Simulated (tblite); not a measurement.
**Run report: C$_{4}$H$_{14}$N$_{2}$Si$_{3}$, geometry relaxation (part 2 of 2)**

C$_{4}$H$_{14}$N$_{2}$Si$_{3}$, SMILES C[SiH2]N([SiH3])[SiH2]CCC#N; GFN2-xTB geometry optimisation, gas phase (tblite 0.8.0). 

Geometry of the input (Å):
```
C  -3.2821  1.0417  0.5166
Si -2.3284  -0.4994  0.8727
N  -0.8722  -0.5613  -0.0847
Si -0.6481  0.7007  -1.2858
Si 0.4780  -1.4684  0.4680
C  2.1433  -0.9289  -0.0783
C  2.5196  0.4812  0.2694
C  3.8901  0.6970  -0.2435
N  4.9614  0.8710  -0.6425
H  -4.2210  0.7460  0.0153
H  -3.4400  1.5925  1.4493
H  -2.6909  1.6478  -0.1931
H  -2.0031  -0.5827  2.3222
H  -3.1646  -1.6948  0.5826
H  -0.5954  2.0135  -0.6079
H  0.5617  0.5182  -2.0869
H  -1.7824  0.7464  -2.2187
H  0.3163  -2.8571  -0.0243
H  0.4884  -1.5500  1.9359
H  2.2989  -1.1722  -1.1375
H  2.8791  -1.5675  0.4918
H  1.8940  1.2661  -0.1592
H  2.5926  0.5874  1.3949
```

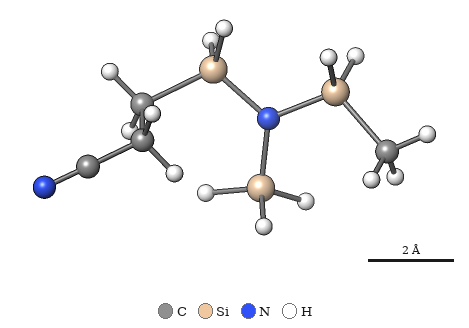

*The geometry at step 136 of the log (ball-and-stick view, seen on its broad side).*

**Trajectory as extended XYZ, continued**
```
23
Properties=species:S:1:pos:R:3:forces:R:3 step=97 energy=-728.23654
C    -3.2708    1.1256    0.5897    0.0300  -0.0310   0.0480
Si   -2.2495   -0.4248    0.9526   -0.0100   0.0240   0.0000
N    -0.7767   -0.3795    0.0044    0.0060  -0.0120  -0.0310
Si   -0.7410    0.5272   -1.4935    0.0360   0.0110   0.0080
Si    0.4832   -1.4892    0.4582    0.0050  -0.0200   0.0080
C     2.1897   -0.9211   -0.1578   -0.0060  -0.0020  -0.0070
C     2.5968    0.4350    0.4216   -0.0080   0.0080   0.0210
C     3.9100    0.8148   -0.0279    0.0070   0.0020  -0.0200
N     4.9576    1.0895   -0.3964   -0.0160  -0.0060  -0.0020
H    -3.7701    1.0580   -0.3687   -0.0410  -0.0050  -0.0530
H    -4.0319    1.2748    1.3466   -0.0410  -0.0200   0.0350
H    -2.6450    2.0107    0.5713    0.0150   0.0460   0.0100
H    -1.8705   -0.4610    2.3676    0.0370   0.0090   0.0080
H    -2.9806   -1.6542    0.6172   -0.0180   0.0180  -0.0060
H    -0.4181    1.9240   -1.1654   -0.0120  -0.0320  -0.0240
H     0.2843   -0.0489   -2.3609   -0.0040   0.0260  -0.0100
H    -2.0415    0.4367   -2.1571    0.0310   0.0040  -0.0010
H     0.2031   -2.8243   -0.0815    0.0060  -0.0210  -0.0120
H     0.5281   -1.5291    1.9233   -0.0090   0.0030   0.0160
H     2.2119   -0.8643   -1.2445    0.0090  -0.0110  -0.0300
H     2.9330   -1.6660    0.1275    0.0000  -0.0140   0.0120
H     1.8848    1.2061    0.1166   -0.0140   0.0020  -0.0130
H     2.6085    0.3870    1.5132   -0.0040   0.0220   0.0440
23
Properties=species:S:1:pos:R:3:forces:R:3 step=117 energy=-728.24768
C    -3.2818    1.1296    0.6082    0.0000   0.0080   0.0140
Si   -2.2208   -0.3963    0.9567    0.0170   0.0090   0.0070
N    -0.7578   -0.3903   -0.0101    0.0030   0.0010  -0.0070
Si   -0.6933    0.5496   -1.4852    0.0020  -0.0040  -0.0010
Si    0.4771   -1.5318    0.4410   -0.0240  -0.0150   0.0090
C     2.2034   -0.9608   -0.1125   -0.0040   0.0110  -0.0020
C     2.5501    0.4444    0.3856    0.0020   0.0120   0.0010
C     3.8584    0.8303   -0.0745   -0.0060  -0.0060   0.0040
N     4.9025    1.0999   -0.4565   -0.0150   0.0060   0.0050
H    -3.7270    1.0892   -0.3803    0.0030   0.0070  -0.0020
H    -4.0922    1.1937    1.3281    0.0180   0.0000  -0.0070
H    -2.7062    2.0482    0.6738   -0.0090  -0.0200   0.0030
H    -1.7972   -0.4034    2.3606   -0.0080   0.0050   0.0060
H    -2.9702   -1.6224    0.6526    0.0020  -0.0090   0.0040
H    -0.3883    1.9406   -1.1248   -0.0150   0.0090  -0.0040
H     0.3541    0.0099   -2.3492    0.0060  -0.0030   0.0080
H    -1.9827    0.4716   -2.1708    0.0190  -0.0060  -0.0100
H     0.2067   -2.8483   -0.1490   -0.0070   0.0020  -0.0130
H     0.4727   -1.6230    1.9044    0.0070   0.0080   0.0090
H     2.2821   -0.9826   -1.1990    0.0150  -0.0010  -0.0030
H     2.9466   -1.6636    0.2660   -0.0120  -0.0120  -0.0100
H     1.8192    1.1665    0.0116    0.0090   0.0000   0.0010
H     2.5399    0.4762    1.4791   -0.0020  -0.0020  -0.0100
23
Properties=species:S:1:pos:R:3:forces:R:3 step=136 energy=-728.25083
C    -3.2634    1.1398    0.6208    0.0130  -0.0160   0.0120
Si   -2.2022   -0.3830    0.9778    0.0130   0.0090   0.0000
N    -0.7576   -0.3940   -0.0166    0.0080   0.0060   0.0160
Si   -0.6838    0.5466   -1.4922   -0.0040  -0.0290   0.0150
Si    0.4675   -1.5511    0.4238   -0.0270  -0.0070  -0.0040
C     2.1976   -0.9751   -0.1121   -0.0150   0.0060   0.0050
C     2.5228    0.4387    0.3739    0.0040   0.0140  -0.0010
C     3.8304    0.8391   -0.0754   -0.0040   0.0170   0.0040
N     4.8700    1.1314   -0.4535   -0.0200  -0.0150   0.0160
H    -3.6507    1.1340   -0.3914   -0.0060   0.0020  -0.0320
H    -4.1119    1.1689    1.2961   -0.0050   0.0020   0.0110
H    -2.7021    2.0586    0.7554    0.0020   0.0150  -0.0030
H    -1.7714   -0.3562    2.3816    0.0070  -0.0040  -0.0300
H    -2.9487   -1.6208    0.7129    0.0010   0.0110  -0.0020
H    -0.4508    1.9492   -1.1285   -0.0130   0.0210   0.0070
H     0.4209    0.0442   -2.3061   -0.0020   0.0060  -0.0040
H    -1.9344    0.4165   -2.2394   -0.0040  -0.0170   0.0130
H     0.1902   -2.8553   -0.1901   -0.0010   0.0040  -0.0020
H     0.4582   -1.6587    1.8859    0.0020  -0.0020   0.0060
H     2.2933   -1.0083   -1.1960    0.0150  -0.0080  -0.0320
H     2.9393   -1.6679    0.2845    0.0170  -0.0250   0.0070
H     1.7891    1.1467   -0.0217    0.0030   0.0070   0.0100
H     2.4928    0.4839    1.4664    0.0150   0.0040  -0.0120
23
Properties=species:S:1:pos:R:3:forces:R:3 step=156 energy=-728.25467
C    -3.2302    1.1695    0.6256   -0.0060  -0.0020   0.0070
Si   -2.1689   -0.3488    0.9985   -0.0100  -0.0050  -0.0040
N    -0.7391   -0.3889   -0.0134    0.0090   0.0110   0.0050
Si   -0.7068    0.5249   -1.5062    0.0010  -0.0050   0.0110
Si    0.4666   -1.5737    0.4004    0.0100   0.0040  -0.0020
C     2.1971   -0.9886   -0.1270    0.0030  -0.0090  -0.0020
C     2.5024    0.4221    0.3821   -0.0010  -0.0070   0.0000
C     3.8060    0.8502   -0.0502   -0.0150   0.0010   0.0110
N     4.8462    1.1636   -0.4080    0.0200   0.0010  -0.0110
H    -3.5609    1.1889   -0.4073   -0.0020  -0.0050  -0.0040
H    -4.1141    1.1665    1.2549   -0.0080   0.0030   0.0060
H    -2.6940    2.0928    0.8181    0.0120   0.0120  -0.0030
H    -1.7108   -0.3049    2.3912   -0.0010   0.0020   0.0020
H    -2.9297   -1.5828    0.7606   -0.0060  -0.0040   0.0040
H    -0.6315    1.9487   -1.1596   -0.0040  -0.0030  -0.0040
H     0.4694    0.1293   -2.2759    0.0070  -0.0030  -0.0040
H    -1.9132    0.2424   -2.2841   -0.0120   0.0010  -0.0110
H     0.1728   -2.8647   -0.2311    0.0040  -0.0020  -0.0130
H     0.4634   -1.7040    1.8610   -0.0050  -0.0040   0.0010
H     2.3011   -1.0067   -1.2117    0.0030  -0.0080   0.0080
H     2.9418   -1.6819    0.2658   -0.0010   0.0070  -0.0060
H     1.7585    1.1253   -0.0026    0.0020   0.0110   0.0030
H     2.4692    0.4477    1.4748    0.0010   0.0040   0.0050
23
Properties=species:S:1:pos:R:3:forces:R:3 step=175 energy=-728.25566
C    -3.2320    1.1754    0.6297   -0.0050  -0.0020   0.0030
Si   -2.1704   -0.3437    1.0016   -0.0010   0.0000  -0.0050
N    -0.7385   -0.3824   -0.0089   -0.0020  -0.0010  -0.0070
Si   -0.7184    0.5183   -1.5099    0.0080   0.0050   0.0010
Si    0.4676   -1.5732    0.3893   -0.0020   0.0030   0.0020
C     2.2040   -0.9867   -0.1181   -0.0010  -0.0010   0.0010
C     2.5099    0.4242    0.3906   -0.0010  -0.0010  -0.0020
C     3.8134    0.8478   -0.0470   -0.0020   0.0020   0.0060
N     4.8539    1.1528   -0.4116    0.0000   0.0010   0.0000
H    -3.5896    1.1777   -0.3948    0.0060  -0.0030   0.0040
H    -4.1001    1.1888    1.2811    0.0050   0.0050   0.0000
H    -2.6851    2.0990    0.7909   -0.0010  -0.0020  -0.0010
H    -1.7117   -0.3015    2.3939    0.0040   0.0030   0.0060
H    -2.9355   -1.5755    0.7642    0.0000  -0.0030   0.0010
H    -0.6798    1.9459   -1.1738    0.0010  -0.0060  -0.0040
H     0.4756    0.1446   -2.2635    0.0010   0.0000  -0.0030
H    -1.9102    0.2050   -2.3002   -0.0030  -0.0010   0.0030
H     0.1855   -2.8509   -0.2749   -0.0050  -0.0020   0.0000
H     0.4485   -1.7291    1.8470    0.0000  -0.0070  -0.0030
H     2.3187   -1.0074   -1.2017   -0.0020  -0.0020   0.0010
H     2.9441   -1.6806    0.2818   -0.0010   0.0010  -0.0010
H     1.7657    1.1281    0.0069    0.0040   0.0070   0.0050
H     2.4798    0.4505    1.4835   -0.0020   0.0040  -0.0040
```

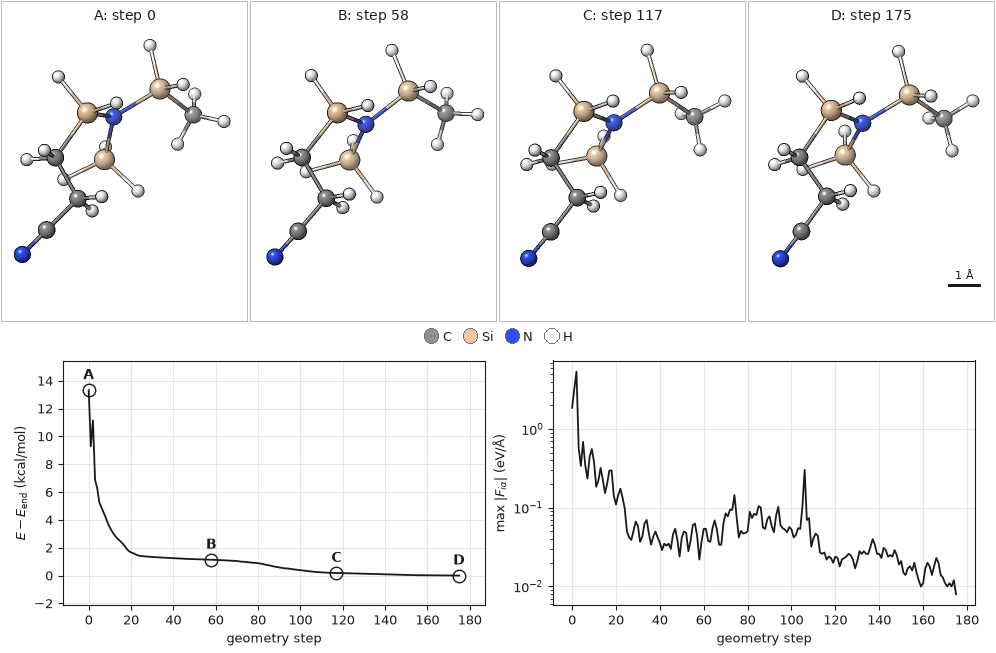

*Frames of the relaxation (ball-and-stick view, seen at a tilt) above the curves, on which the letters mark them (steps are counted from 0).*

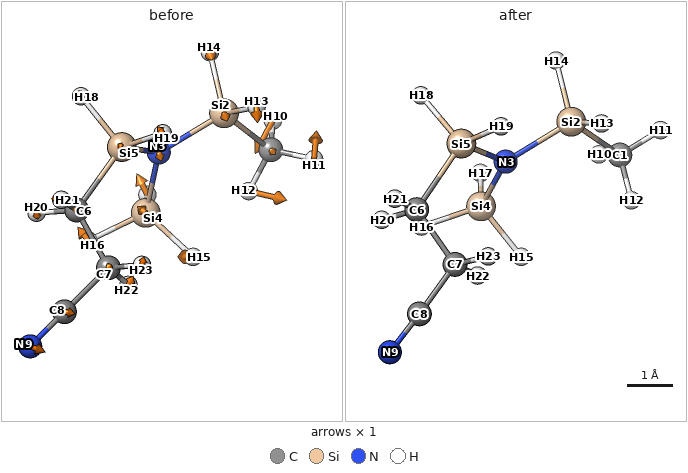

*Before (left) and after (right) the relaxation, at one scale (ball-and-stick view, seen at a tilt). The orange arrows give the displacements, at true length.*

The energy falls by 13.3 kcal/mol in 175 geometry steps. Largest force component: 1.9 eV/Å at the start, 0.008 eV/Å at the end. The largest move after the best rigid fit is that of H12, 1.09 Å. Largest moves by element: H 1.09 Å, N 0.38 Å, Si 0.29 Å, C 0.26 Å. Among the contacts that change: Si5–C6 1.834 → 1.902 Å, C1–Si2 1.847 → 1.890 Å, C7–C8 1.479 → 1.439 Å, C6–H21 1.129 → 1.090 Å. Among the angles that change: N3–Si5–C6 117.6° → 111.1°, C6–C7–H22 116.2° → 109.9°, H10–C1–H11 113.5° → 107.6°. (Atoms are counted from 1 in the order of the input.)

**Results in brief**

```json
{"quantity": "outcome", "value": "converged"}
{"quantity": "total energy", "value": "−728.2557 eV"}
{"quantity": "wall time", "value": "5.3 s"}
{"quantity": "peak memory", "value": "0.18 GiB"}
```
